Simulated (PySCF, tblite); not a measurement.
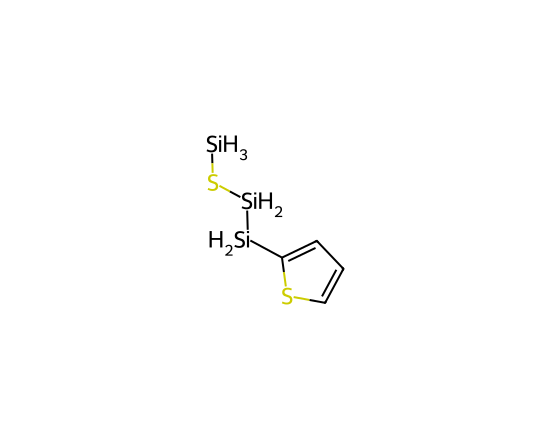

Skeletal drawing of a molecule.

Question: Transcribe the drawing into SMILES.

Answer: [SiH3]S[SiH2][SiH2]c1cccs1

Question: Give the formula, hydrogens included.

Answer: C4H10S2Si3.

The parts below concern this one geometry. Atoms keep their numbers from picture to picture. The geometry was computed by an optimisation with GFN2-xTB. A GFN2-xTB frequency run at this geometry shows a minimum.

**Bond orders**

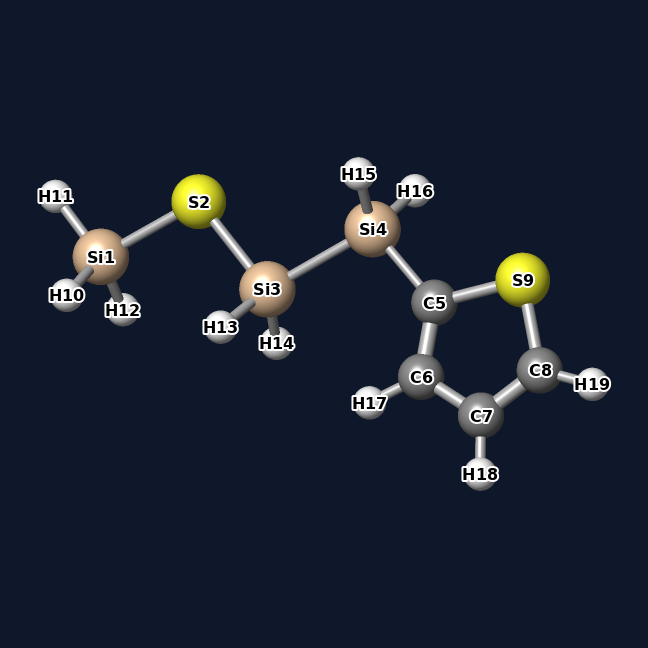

The thickness of each stick grows with its Mayer bond order. A GFN2-xTB frequency run at this geometry shows a minimum. Method: PBE0/pcSseg-1 (PySCF 2.14.0).

Question: Which bond between heavy atoms has the lowest Mayer bond order?

Answer: Si4–C5, 0.82, at 1.875 Å.

List the Mayer bond orders of Si1–S2, S2–Si3, Si3–Si4, Si4–C5, C5–C6, C5–S9, C6–C7, C7–C8, C8–S9 (bonds between heavy atoms, one of each equivalent set). Atoms whose distances differ by more than 0.02 Å in this geometry are listed apart.

```
   bond  Mayer order  length (Å)
 Si1–S2         0.94       2.137
 S2–Si3         0.95       2.159
Si3–Si4         0.91       2.308
 Si4–C5         0.82       1.875
  C5–C6         1.57       1.365
  C5–S9         1.17       1.734
  C6–C7         1.28       1.411
  C7–C8         1.58       1.358
  C8–S9         1.19       1.717
```

**Ring current**

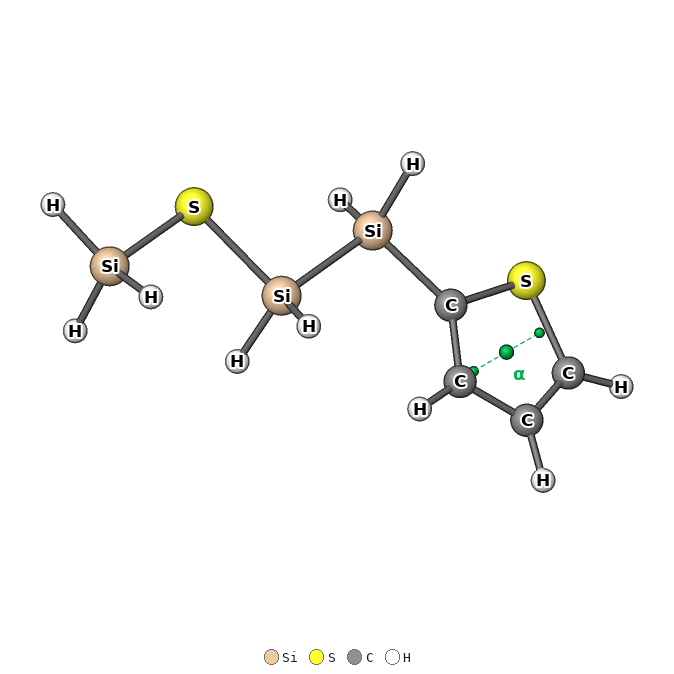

The small points mark where nucleus-independent chemical shifts (NICS) were computed: at the centre of each lettered ring and 1 Å above and below it. A GFN2-xTB frequency run at this geometry shows a minimum. Level of theory: GIAO PBE0/pcSseg-1 NMR shielding, non-relativistic, gas phase (PySCF 2.14.0).

Give NICS(0), NICS(1) and the out-of-plane component NICS(1)zz for each ring (means of the two sides).

```tsv
ring	members	NICS(0)	NICS(1)	NICS(1)zz
α	C4S	−12.4	−11.6	−27.5
```

Values in ppm.

Question: What do the values say about the ring currents?

Answer: Ring α: diatropic, as in an aromatic ring. NICS is one index among several.

**NMR shielding**

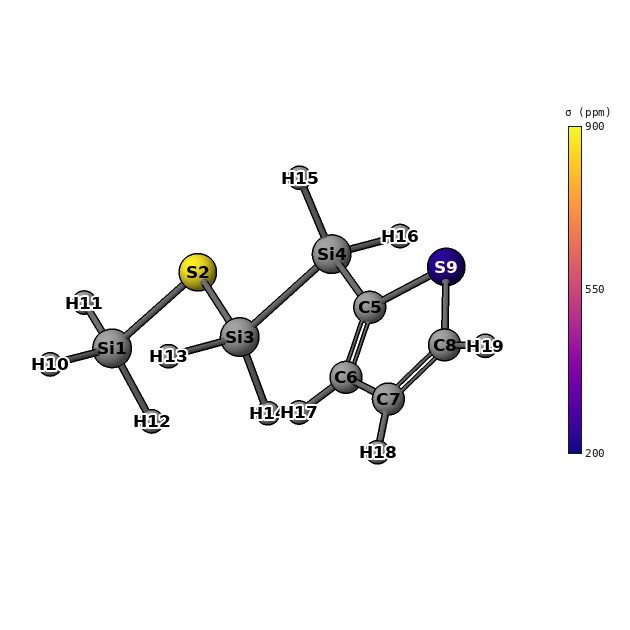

Atoms are coloured by their isotropic NMR shieldings (S only, the others grey). A GFN2-xTB frequency run at this geometry shows a minimum. Level of theory: GIAO PBE0/pcSseg-1 NMR shielding, non-relativistic, gas phase (PySCF 2.14.0).

Give the isotropic NMR shieldings of the S atoms atom by atom.

```csv
atom,σ (ppm)
S2,865.4
S9,232.3
```

**Electronic properties**

A GFN2-xTB frequency run at this geometry shows a minimum. Properties computed with PBE0/pcSseg-1, gas phase (PySCF 2.14.0).

Predict the main results.

- dipole moment: 2.20 D
- HOMO energy (Kohn–Sham orbital): −7.11 eV
- LUMO energy (Kohn–Sham orbital): −0.96 eV
- HOMO–LUMO gap: 6.15 eV

The geometry is semi-empirical. Around Si such bond lengths and angles can be off by a tenth of an ångström or more and by several degrees, and values that hang on the shape move with them.

Wall times with 19 atoms in the input: PBE0/pcSseg-1 NMR shielding in PySCF, 98 s, on one thread of Arm Neoverse N1. The hosts were shared with other jobs, which can slow a run.
